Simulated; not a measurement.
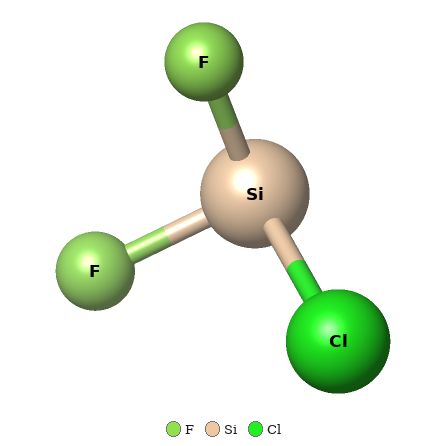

Simulated data, not a measurement (program: the program).

The picture shows a molecular structure as a ball-and-stick model.

Charge −1, singlet.

Question: Which formula does it have?

Answer: SiClF2(-), 4 atoms: 1 silicon, 1 chlorine and 2 fluorine.

Question: How many atoms are distinct by symmetry?

Answer: 3: 2 F, 1 Si, 1 Cl.

Question: Give the symmetry (Schoenflies symbol).

Answer: Cs.

Question: Count the bonded pairs by element.

Answer: 2 F–Si, 1 Cl–Si. Sticks follow a distance rule.

Cost: the PBE0-D4/def2-TZVPD run behind this (4 atoms in its input) took 29 s of wall time on 2 threads of Arm Neoverse V1. The host was shared with other jobs. The program was a development build.
